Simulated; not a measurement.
## Electronic structure of C3H5FO2Si in real space

The calculation's input:

```
crystal:
  periodic: [false, false, false]
  atoms:
    - {symbol: C, position_ang: [-2.549623, 0.002629, -0.996252]}
    - {symbol: C, position_ang: [-1.609939, 0.640372, -2.020759]}
    - {symbol: C, position_ang: [-1.701478, 1.870812, -1.094684]}
    - {symbol: F, position_ang: [0.853616, 3.136642, -1.111492]}
    - {symbol: O, position_ang: [-3.087914, -1.041011, -0.824534]}
    - {symbol: O, position_ang: [-2.611807, 1.121373, -0.201833]}
    - {symbol: Si, position_ang: [-0.173717, 2.374708, -0.100424]}
    - {symbol: H, position_ang: [-2.046010, 0.751509, -3.023428]}
    - {symbol: H, position_ang: [-0.633981, 0.138716, -2.100025]}
    - {symbol: H, position_ang: [-2.235452, 2.726668, -1.536855]}
    - {symbol: H, position_ang: [-0.543319, 3.308621, 0.991051]}
    - {symbol: H, position_ang: [0.482443, 1.143276, 0.408002]}
basis:
  gaussian:
    orbitals: def2-SVPD
magnetization:
  spin_polarized: false
hamiltonian:
  xc: pbe0
output:
  forces: true
  orbitals: {seedname: orbitals}
```

Launched as:

```sh
dft run input.yaml --threads 2 --pin off --max-ram 4350MiB --events-out events.jsonl --progress --plain --runs-dir runs
```

Geometry: B3LYP-D3(BJ)/def2-SVP.

Method: isolated molecule in a Gaussian basis; Kohn-Sham density functional theory, functional PBE0.

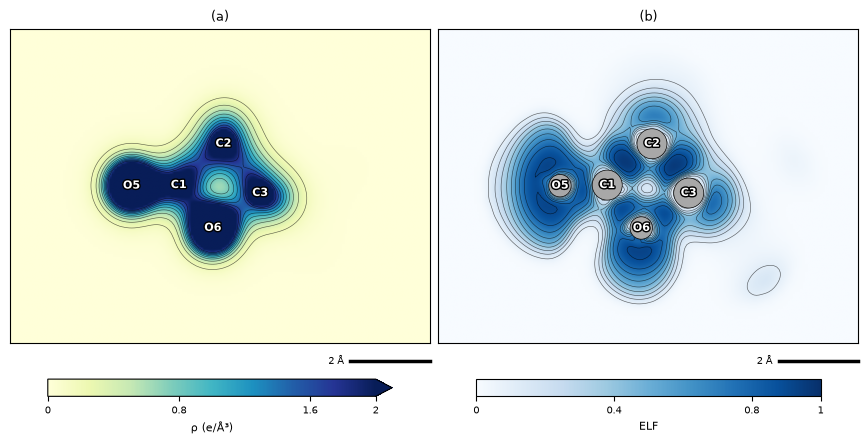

Figure 1. (a) electron density; (b) electron localisation function on the plane of atoms C2, C1 and O5. Grey discs cover the atomic cores in the ELF map.

Interpret the plot.

Answer. Atoms in the plane: C and O.
C–O (1.19 Å): the density is about 3.5 e/Å³ at the midpoint; the ELF peaks at about 0.85 between the atoms (a multiple bond).
C–C (1.53 Å): ρ at the midpoint is about 1.7 e/Å³; the ELF peaks at about 0.95 between the atoms; a shared electron pair.
C–O (1.37 Å): the density is about 2.3 e/Å³ at the midpoint, with its minimum of 2 e/Å³ about 0.5 Å from C; the ELF peaks at about 0.90 between the atoms: a polar covalent bond.
The ELF also peaks beside O6 and O5, away from the bonds: lone-pair regions.

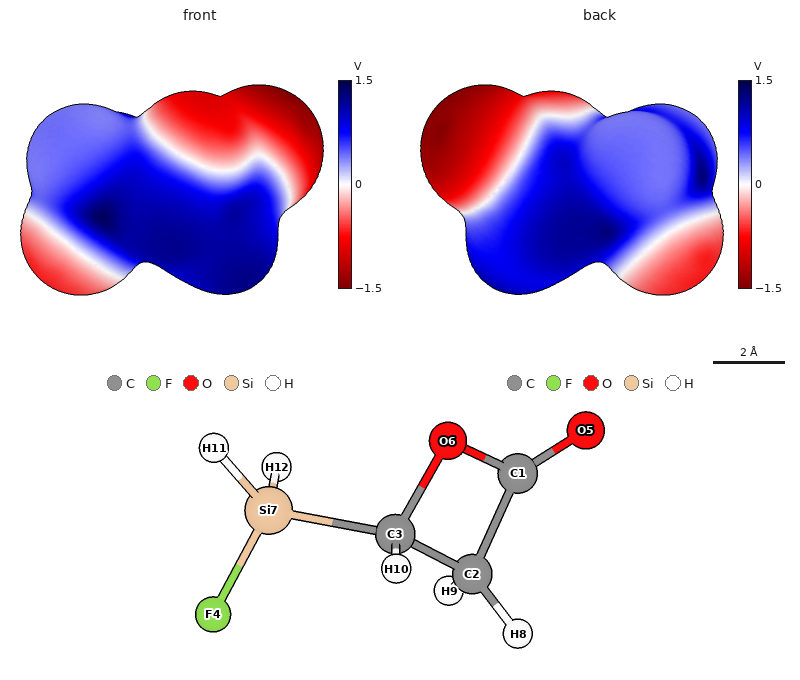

Figure 2. The molecular electrostatic potential painted on the density surface at 0.001 e/bohr³, seen from the front and from behind; the colour scale runs from red (negative) to blue (positive). The bare structure is drawn below in the same view.

Describe the electrostatic potential map.

Answer. The most negative region (about −1.4 V) lies over O5, the most positive (about +1.3 V) over Si7. O5 is a likely acceptor of a hydrogen bond.

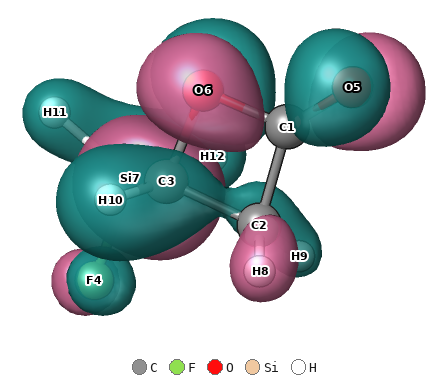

Figure 3. The HOMO−1 at ±0.08 Å⁻³ᐟ² (teal and pink are the two phases), seen at an oblique angle.

What is the character of this orbital?

Answer. By Hirshfeld shares it lies mainly on O6 (about 30 %), C3 (about 20 %), O5 (about 20 %) and Si7 (about 10 %). Its energy is −8.77 eV.

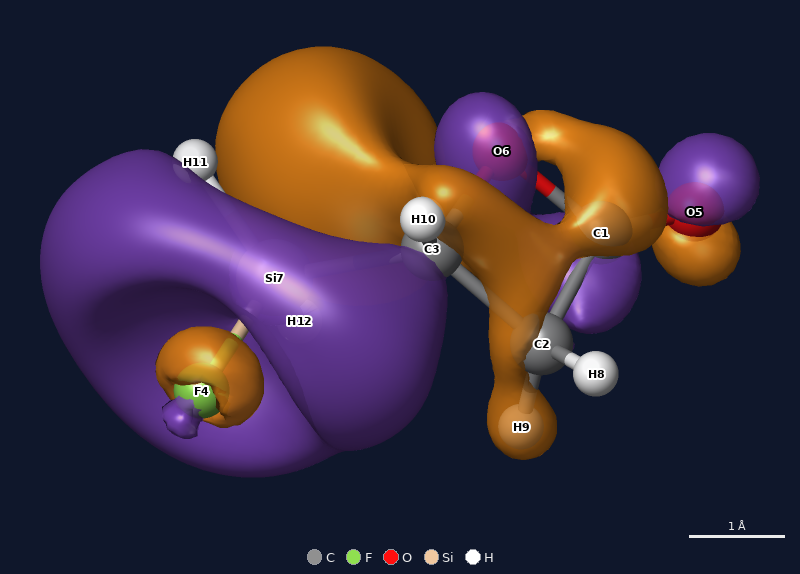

Figure 4. The LUMO at ±0.08 Å⁻³ᐟ² (orange and purple are the two phases), seen at a tilt.

Describe this orbital and give its energy.

Answer. By Hirshfeld shares it lies mainly on Si7 (about 45 %), C3 (about 10 %), F4 (about 10 %) and O6 (about 5 %). Its energy is −0.56 eV.

Time and hardware: the run behind this (12 atoms in its input) took 7.8 s (wall time) on 2 threads of Intel Xeon. The host was shared, so the time is rough. The program was a development build.
